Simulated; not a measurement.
The calculation's input:

```
crystal:
  lattice:
    - [4.2371166887, -2.9687091142, -0.0008105562]
    - [4.2371166887, 2.9687091142, -0.0008105562]
    - [-2.9668593886, 0.0, 4.149628946]
  atoms:
    - { symbol: B, position: [0.8201001292, 0.3183205386, 0.9295595297] }
    - { symbol: B, position: [0.3183205386, 0.8201001292, 0.9295595297] }
    - { symbol: B, position: [0.1798998708, 0.6816794614, 0.0704404703] }
    - { symbol: B, position: [0.6816794614, 0.1798998708, 0.0704404703] }
    - { symbol: B, position: [0.0045976704, 0.0045976704, 0.6705353439] }
    - { symbol: B, position: [0.9954023296, 0.9954023296, 0.3294646561] }
    - { symbol: B, position: [0.9974755897, 0.6591001377, 0.6644437053] }
    - { symbol: B, position: [0.0025244103, 0.3408998623, 0.3355562947] }
    - { symbol: B, position: [0.6591001377, 0.9974755897, 0.6644437053] }
    - { symbol: B, position: [0.3408998623, 0.0025244103, 0.3355562947] }
    - { symbol: P, position: [0.2905403782, 0.2905403782, 0.1036121256] }
    - { symbol: P, position: [0.7094596218, 0.7094596218, 0.8963878744] }
basis:
  ecutwfc: 420
kpoints:
  mp_grid: { grid: [8, 8, 8] }
  band_path:
    path:
      - [[0.0, 0.0, 0.0], [-0.43551113, 0.43551113, 0.0]]
      - [[-0.56448887, -0.43551113, 0.0], [-0.5, -0.5, 0.0], [0.0, 0.0, 0.0], [-0.5, -0.5, 0.5], [-0.74377566, -0.25622434, 0.5]]
      - [[-0.25622434, 0.25622434, 0.5], [0.0, 0.0, 0.5], [0.0, 0.0, 0.0]]
      - [[-0.5, 0.0, 0.5], [0.0, 0.0, 0.0], [-0.5, 0.0, 0.0]]
    npoints: 10
hamiltonian:
  xc: pbe
scf:
  occupations: { method: gaussian, width: 0.1 }
  n_extra_bands: 30
output:
  forces: true
  stress: true
  eigenvalues: true
  populations: true
  dos: { projected: true, de: 0.02, nscf_kmesh: { grid: [10, 10, 10] } }
  bader: false
  write_density: true
  write_potential: true
  elf: true
  volumetric_format: npy
```

Command:

```sh
dft run input.yaml --threads 1 --pin off --max-ram 2560MiB --backend cpu --events-out ev --progress --plain --runs-dir out
```

Below, planes, directions and counts refer to the conventional cell (a = 8.47 Å, b = 5.94 Å, c = 5.10 Å, α = 90.00°, β = 125.57°, γ = 90.00°).

Space group C2/m; a generated structure, not necessarily the stable one.

Method: DFT PBE, scalar-relativistic, plane waves, PAW.

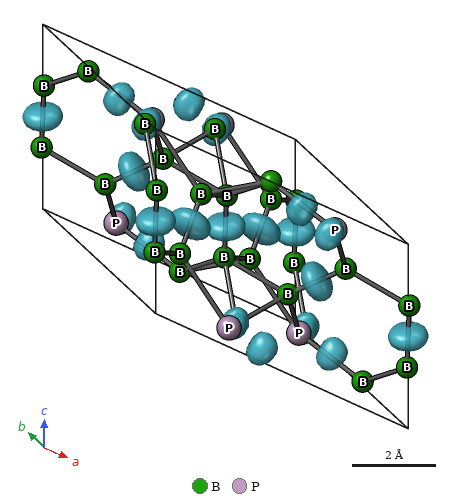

B$_{5}$P. Isosurface of the electron localisation function at 0.9 (cyan), seen at an oblique angle. Only the valence region is drawn (cores and ρ < 0.01 e/Å³ removed). Sticks mark near contacts.

Q: What do the ELF domains correspond to?

A: At this value the surface marks out six regions between bonded B–B atoms and eight regions between bonded B–P atoms, counted in one cell of 24 atoms. Regions shared between cells count once.

Values along some short contacts:
B–B (1.70 Å): the ELF peaks at about 0.80 between the atoms. B–P (1.97 Å): the ELF peaks at about 0.95 between the atoms.

Timing: the PBE single point behind this (12 atoms in its input) took 3.3 min on one thread of Intel Xeon at 2.5 GHz (Skylake/Cascade Lake), with a peak memory of 1.1 GiB. The host was shared, so the time is rough. The program was a development build.
